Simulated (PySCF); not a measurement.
## Geometry relaxation, with input and output: SiH4O4

SiH4O4, computed with PBE0-D3(BJ)/def2-SVP geometry optimisation, gas phase (PySCF 2.14.0).

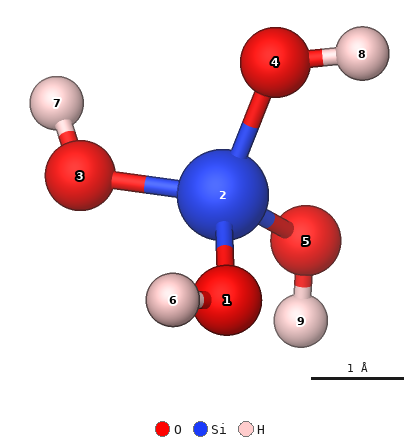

Figure 1. The input geometry (ball-and-stick view, seen at a tilt; atoms are numbered from 1 in the order of the input). Bond lengths as drawn: H–O 0.93 to 0.96 Å and O–Si 1.62 to 1.65 Å.

## Input
```
{"job": {"xc": "PBE0", "basis": "def2-SVP", "d3": "d3bj", "grid": 2, "kind": "geom", "shake": 0.01}, "charge": 0, "multiplicity": 1}
O      0.381678     0.624885    -1.440481
Si    -0.005621    -0.003895    -0.001957
O      0.417711    -1.564777    -0.079544
O      0.818028     0.648144     1.264742
O     -1.586150     0.261496     0.237489
H      1.191030     0.430980    -1.849238
H      0.487189    -2.061890     0.740486
H      0.527928     1.508439     1.576829
H     -2.187546     0.133471    -0.456875
```

The first line tells a small driver script what to run in PySCF; the rest is the geometry in Å.

Hardware: 1 CPU thread, shared host.

Command:
```bash
OMP_NUM_THREADS=1 python <driver script> task.json out
```

## The program's output
```
step   0  E = -592.22242581  max force = 0.033584
step   1  E = -592.22686134  max force = 0.002051
step   2  E = -592.22694306  max force = 0.000857
step   3  E = -592.22701176  max force = 0.000932
step   4  E = -592.22704844  max force = 0.001021
step   5  E = -592.22709304  max force = 0.001051
step   6  E = -592.22712043  max force = 0.000793
step   7  E = -592.22713312  max force = 0.000374
optimisation converged
```

## Trajectory as extended XYZ (Å, eV, eV/Å), 8 frames, from step=0 to step=7
```
9
Properties=species:S:1:pos:R:3:forces:R:3 step=0 energy=-16115.19304
O     0.3817    0.6249   -1.4405   -1.6388   1.0001  -0.1158
Si   -0.0056   -0.0039   -0.0020    0.4927   0.2467   0.4729
O     0.4177   -1.5648   -0.0795    0.2762  -1.1004   0.0924
O     0.8180    0.6481    1.2647   -0.0131   0.0121   0.1490
O    -1.5861    0.2615    0.2375    0.4493   0.5065   1.7270
H     1.1910    0.4310   -1.8492    1.7038  -0.4920  -0.7679
H     0.4872   -2.0619    0.7405   -0.0094   0.0730  -0.0435
H     0.5279    1.5084    1.5768   -0.0470   0.0228  -0.0003
H    -2.1875    0.1335   -0.4569   -1.2139  -0.2688  -1.5138
9
Properties=species:S:1:pos:R:3:forces:R:3 step=1 energy=-16115.31373
O     0.3536    0.6542   -1.4855    0.0286   0.0147  -0.0679
Si    0.0078   -0.0046   -0.0179   -0.0580  -0.0346   0.0676
O     0.4445   -1.5925   -0.0836    0.0005   0.0611  -0.1055
O     0.8074    0.6479    1.2654    0.0719   0.0040   0.0067
O    -1.5915    0.2801    0.2520   -0.0786  -0.0135   0.0007
H     1.1878    0.3993   -1.8900   -0.0234  -0.0344   0.0349
H     0.5278   -2.0420    0.7608    0.0128   0.0048   0.0656
H     0.4790    1.4953    1.5788   -0.0286  -0.0152  -0.0091
H    -2.1872    0.1571   -0.4932    0.0747   0.0130   0.0069
9
Properties=species:S:1:pos:R:3:forces:R:3 step=2 energy=-16115.31596
O     0.3492    0.6508   -1.4861   -0.0053   0.0439  -0.0440
Si    0.0041   -0.0023   -0.0153   -0.0181  -0.0094   0.0203
O     0.4466   -1.5870   -0.0875    0.0024  -0.0196  -0.0199
O     0.8110    0.6488    1.2648    0.0323   0.0040  -0.0023
O    -1.5956    0.2802    0.2546   -0.0227  -0.0048   0.0393
H     1.1808    0.3826   -1.8865   -0.0004  -0.0350   0.0114
H     0.5382   -2.0323    0.7594    0.0127   0.0091   0.0157
H     0.4760    1.4922    1.5816   -0.0222   0.0011   0.0075
H    -2.1811    0.1617   -0.4982    0.0214   0.0108  -0.0278
9
Properties=species:S:1:pos:R:3:forces:R:3 step=3 energy=-16115.31783
O     0.3401    0.6463   -1.4898   -0.0195   0.0374   0.0069
Si    0.0007   -0.0001   -0.0130    0.0345   0.0096  -0.0143
O     0.4516   -1.5822   -0.0893   -0.0057  -0.0479   0.0470
O     0.8147    0.6524    1.2627   -0.0109   0.0151  -0.0127
O    -1.5989    0.2814    0.2599    0.0102  -0.0102   0.0358
H     1.1643    0.3521   -1.8871    0.0125  -0.0242  -0.0203
H     0.5612   -2.0183    0.7612    0.0118   0.0085  -0.0236
H     0.4645    1.4864    1.5888   -0.0068  -0.0028   0.0136
H    -2.1689    0.1768   -0.5066   -0.0261   0.0145  -0.0325
9
Properties=species:S:1:pos:R:3:forces:R:3 step=4 energy=-16115.31883
O     0.3333    0.6422   -1.4940   -0.0029   0.0106   0.0357
Si    0.0002    0.0007   -0.0122    0.0377   0.0118  -0.0248
O     0.4568   -1.5806   -0.0867   -0.0129  -0.0282   0.0525
O     0.8163    0.6571    1.2607   -0.0230   0.0170  -0.0179
O    -1.5996    0.2821    0.2634    0.0178  -0.0187   0.0055
H     1.1484    0.3265   -1.8947    0.0013  -0.0092  -0.0281
H     0.5836   -2.0082    0.7658    0.0108   0.0040  -0.0260
H     0.4517    1.4812    1.5964    0.0002  -0.0044   0.0127
H    -2.1614    0.1938   -0.5118   -0.0290   0.0171  -0.0097
9
Properties=species:S:1:pos:R:3:forces:R:3 step=5 energy=-16115.32004
O     0.3250    0.6339   -1.5007    0.0260  -0.0272   0.0540
Si    0.0015    0.0010   -0.0118    0.0135   0.0091  -0.0272
O     0.4657   -1.5794   -0.0786   -0.0195   0.0085   0.0319
O     0.8169    0.6666    1.2567   -0.0202   0.0160  -0.0170
O    -1.5989    0.2819    0.2672    0.0204  -0.0246  -0.0344
H     1.1216    0.2866   -1.9136   -0.0187   0.0114  -0.0235
H     0.6211   -1.9930    0.7758    0.0082  -0.0016  -0.0134
H     0.4298    1.4735    1.6088    0.0053  -0.0053   0.0061
H    -2.1535    0.2237   -0.5169   -0.0150   0.0138   0.0235
9
Properties=species:S:1:pos:R:3:forces:R:3 step=6 energy=-16115.32079
O     0.3211    0.6257   -1.5052    0.0329  -0.0355   0.0408
Si    0.0035    0.0006   -0.0120   -0.0116   0.0046  -0.0188
O     0.4719   -1.5791   -0.0694   -0.0175   0.0225   0.0064
O     0.8167    0.6758    1.2525   -0.0050   0.0110  -0.0095
O    -1.5971    0.2802    0.2688    0.0148  -0.0187  -0.0402
H     1.1013    0.2583   -1.9324   -0.0230   0.0171  -0.0100
H     0.6495   -1.9822    0.7853    0.0055  -0.0028   0.0010
H     0.4138    1.4696    1.6165    0.0041  -0.0032  -0.0005
H    -2.1513    0.2458   -0.5172   -0.0002   0.0050   0.0310
9
Properties=species:S:1:pos:R:3:forces:R:3 step=7 energy=-16115.32113
O     0.3208    0.6199   -1.5071    0.0175  -0.0183   0.0134
Si    0.0048    0.0000   -0.0124   -0.0180   0.0009  -0.0063
O     0.4739   -1.5794   -0.0624   -0.0081   0.0132  -0.0063
O     0.8169    0.6827    1.2484    0.0066   0.0044  -0.0016
O    -1.5956    0.2779    0.2694    0.0062  -0.0066  -0.0192
H     1.0915    0.2458   -1.9446   -0.0123   0.0087   0.0003
H     0.6629   -1.9768    0.7924    0.0028  -0.0006   0.0070
H     0.4074    1.4707    1.6171    0.0006   0.0003  -0.0033
H    -2.1534    0.2540   -0.5139    0.0049  -0.0021   0.0161
```

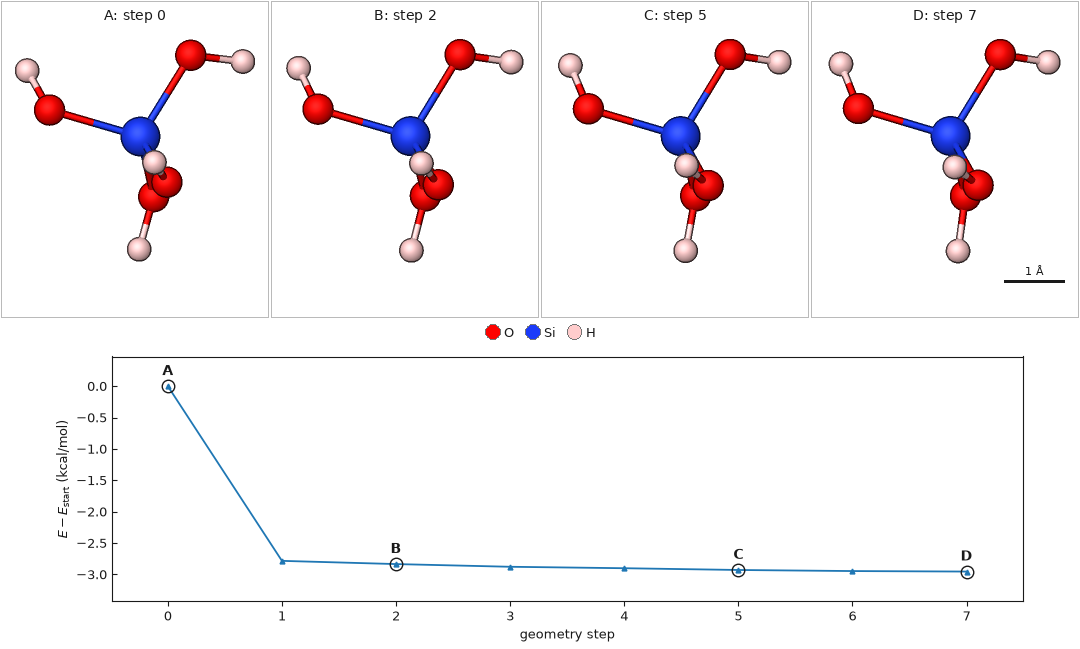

Figure 2. Frames of the relaxation (ball-and-stick view, seen at a tilt) above the curves, on which the letters mark them (steps are counted from 0).

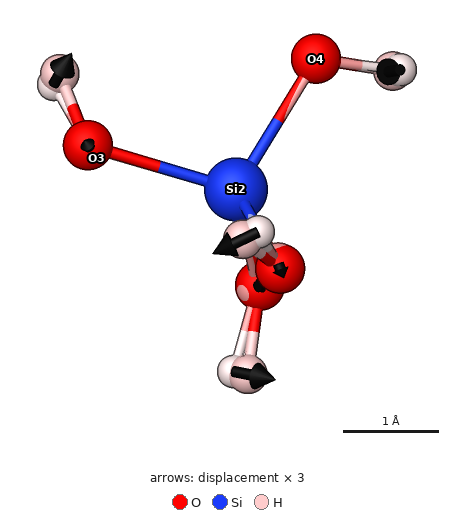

Figure 3. Start (faint) and end (solid) with the displacements as black arrows, magnified 3 times (ball-and-stick view, seen at a tilt). The two geometries are laid on each other by the best rigid fit. The largest moves after the best rigid fit, 0.18 Å, are those of H6 and H9. By element the largest moves are H 0.18 Å, O 0.06 Å, Si 0.01 Å. Among the contacts that change: O1–H6 0.927 → 0.962 Å, O1–Si2 1.617 → 1.649 Å. Among the angles that change: Si2–O1–H6 121.3° → 114.8°, Si2–O5–H9 119.9° → 114.8°, Si2–O3–H7 118.5° → 115.2°. After 7 geometry steps the energy has fallen by 2.95 kcal/mol. The largest force component goes from 1.7 to 0.019 eV/Å. (Atoms are counted from 1 in the order of the input.)

## Summary

```json
{"quantity": "outcome", "value": "converged"}
{"quantity": "total energy", "value": "−592.227133 hartree"}
{"quantity": "dipole moment", "value": "0.02 D"}
{"quantity": "point group", "value": "S4"}
{"quantity": "wall time", "value": "41 s"}
{"quantity": "peak memory", "value": "0.49 GiB"}
```

Hardware: one thread of AMD EPYC 7R43. The machine was shared with other jobs.
